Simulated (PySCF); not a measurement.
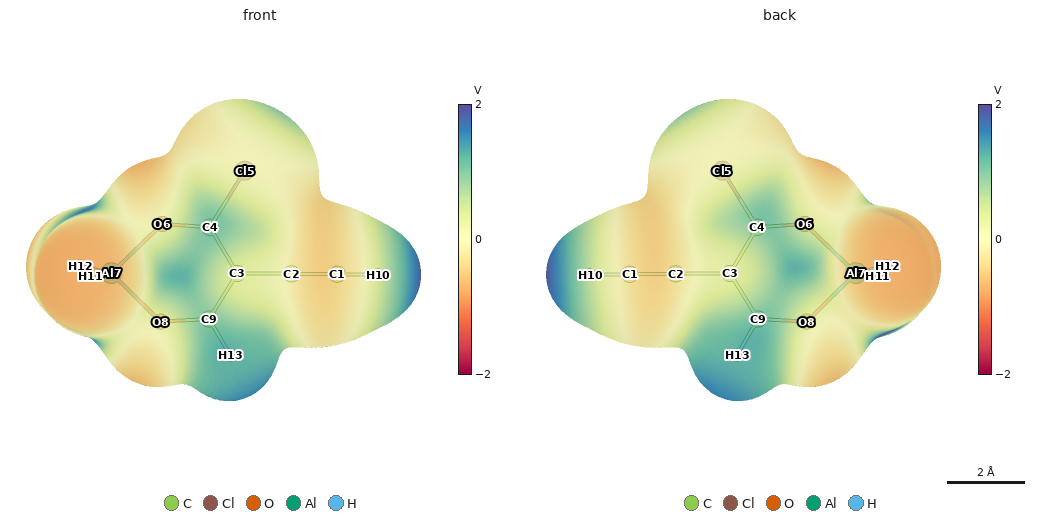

C₅H₄AlClO₂ (SMILES C#CC1=C(Cl)[O][AlH2-][O+]=C1). The electrostatic potential painted on the density surface at 0.002 e/bohr³, seen from the front and from behind; the colour scale runs from red (negative) to blue (positive).

Geometry: GFN2-xTB.

Method: PBE0/pcSseg-1, SCF density, gas phase, non-relativistic (PySCF).

Input file:

```
{"job": {"kind": "nmr", "xc": "PBE0", "basis": "pcSseg-1"}, "charge": 0, "multiplicity": 1}
C      3.000184    -1.308790    -0.454130
C      1.905746    -0.841984    -0.301377
C      0.613369    -0.291177    -0.126239
C      0.292185     0.481716     1.004506
Cl     1.530786     0.736922     2.182621
O     -0.822012     0.999626     1.225101
Al    -2.389836     0.991699     0.262611
O     -1.564499    -0.031455    -0.984440
C     -0.386922    -0.495099    -1.074098
H      3.957783    -1.716394    -0.586230
H     -3.401232     0.153500     1.060573
H     -2.596439     2.419519    -0.269487
H     -0.143502    -1.097598    -1.957138
```

Launched as:

```sh
OMP_NUM_THREADS=1 python probes_run.py task.json out
```

Question: Which sites attract a positive test charge, and which a negative one?

Answer: A positive charge is drawn to the negative regions and a negative charge to the positive ones. The most negative region (about −0.8 V, or −18 kcal/mol for a unit charge) lies over H11 and H12, the most positive (about +1.9 V, or +44 kcal/mol for a unit charge) over Al7 and H10. Cl5 shows a σ-hole: about +0.9 V, or +21 kcal/mol for a unit charge at the tip opposite its bond, against about −0.2 V on its flanks.

Question: What dipole moment does the calculation give?

Answer: Its dipole moment is 3.10 D.

Run time: the PBE0/pcSseg-1 NMR shielding run behind this (13 atoms in its input) took 75 s of wall time on one thread of Arm Neoverse N1, with a peak memory of 0.83 GiB. The host was shared with other jobs.
